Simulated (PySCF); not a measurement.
C5H5, charge +1, SMILES `C1=C[CH+]C=C1`.

Computed with PySCF, CAM-B3LYP/aug-cc-pVDZ, geometry: GFN2-xTB. No frequency check shows the geometry to be a minimum.

Input script:

```python
import numpy as np
from pyscf import gto, scf, dft
from pyscf.scf import atom_ks, atom_hf
from scipy.linalg import block_diag

def solve(mol, dm0=None, hcore=None):
    mf = (dft.UKS if mol.spin else dft.RKS)(mol, xc='camb3lyp')
    mf.grids.level = 3
    mf = mf.density_fit(auxbasis='def2-universal-jkfit')
    mf.conv_tol, mf.max_cycle = 1e-8, 80
    if hcore is not None:
        mf.get_hcore = lambda *args: hcore
    mf.kernel(dm0)
    if not mf.converged:
        mf = mf.newton().run(mf.mo_coeff, mf.mo_occ, max_cycle=30)
    assert mf.converged, 'SCF not converged'
    return mf

mol = gto.M(atom='''
C     -0.77759     0.93739     0.00000
C     -1.17948    -0.34998     0.00000
C      0.00045    -1.17153     0.00000
C      1.17964    -0.34926     0.00000
C      0.77696     0.93786     0.00000
H     -1.36646     1.83922     0.00000
H     -2.18650    -0.72643     0.00000
H      0.00084    -2.25461     0.00000
H      2.18689    -0.72509     0.00000
H      1.36529     1.84005     0.00000
''', basis='aug-cc-pvdz', charge=1, spin=0, verbose=4)
field = np.array([0.0, 0.0, 0.002])  # atomic units
mol.set_common_orig(mol.atom_charges() @ mol.atom_coords() / mol.atom_charges().sum())
mf = solve(mol)
out = dict(dm0=mf.make_rdm1(), d0=mf.dip_moment(unit='AU'), e0=mf.e_tot)
for name, sign in (('p', 1), ('m', -1)):
    h = mf.get_hcore() + sign * np.einsum('x,xij->ij', field, mol.intor('int1e_r'))
    mi = solve(mol, mf.make_rdm1(), h)
    out.update({'dm' + name: mi.make_rdm1(), 'd' + name: mi.dip_moment(unit='AU'), 'e' + name: mi.e_tot})
# spherically averaged free atoms, for the promolecule
atm = atom_ks.get_atm_nrks(mol, xc='camb3lyp')
pro = block_diag(*[(atm[a[0]][2] * atm[a[0]][3]) @ atm[a[0]][2].T for a in mol._atom])
np.savez('result.npz', pro=pro, **out)
```

Command:

```sh
OMP_NUM_THREADS=1 python input.py
```

The run took 43 s on 1 thread of Arm Neoverse V1, with other jobs on the host, peak memory 0.77 GiB.

Partitions, critical points and surface values were worked out afterwards from this run's density.

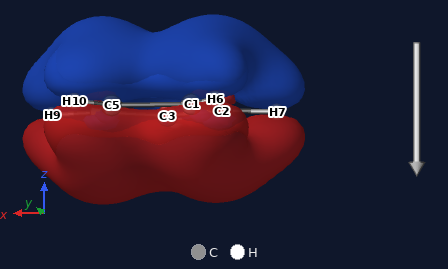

Change of the electron density in a uniform field of 0.10 V/Å along −z (arrow), surfaces at ±0.0003 e/Å³ (blue: gain, red: loss).

The field was applied in both directions; the picture shows the one opposite to the script's first.

**How large is the response?**

The induced dipole is 0.15 D (along the field); α along this axis, from the fields in both directions, is 30 bohr³ (4.4 Å³).
